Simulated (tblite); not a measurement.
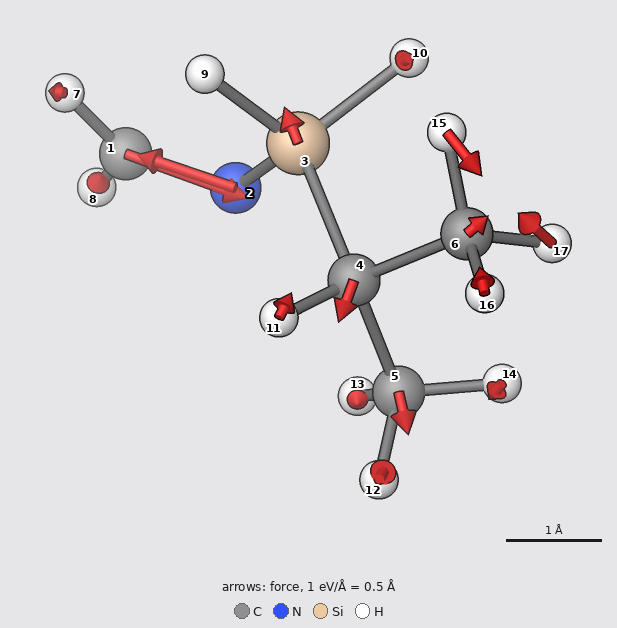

Starting geometry of C4H11NSi with the computed forces as red arrows. Style: ball-and-stick. Shown from a free direction.

Level of theory: GFN2-xTB geometry optimisation, gas phase (tblite). 

Question: What follows when this structure is relaxed?

Answer: It isn't relaxed: the largest force vector, on C1, is 2.84 eV/Å. The final displacements have little in common with the starting forces (cosine between the two patterns 0.19). The largest move after the best rigid fit is that of H9, 0.79 Å. Largest moves by element: H 0.79 Å, Si 0.31 Å, C 0.30 Å, N 0.12 Å. Near-neighbour distances that change, for instance: C1–N2 1.295 → 1.246 Å, C6–H17 1.129 → 1.088 Å, Si3–C4 1.871 → 1.910 Å, C5–H12 1.115 → 1.090 Å. Bond angles that change, for instance: N2–Si3–H10 112.8° → 102.4°, C1–N2–Si3 125.1° → 135.2°, N2–Si3–C4 113.8° → 104.5°. Among other motions, groups turn about C4–C5 by about 35°, Si3–C4 by about 25°, C4–C6 by about 25°. After 113 geometry steps the energy has fallen by 0.650 eV. Cost: 1.1 s on 1 thread of Arm Neoverse N1, with other jobs on the host.
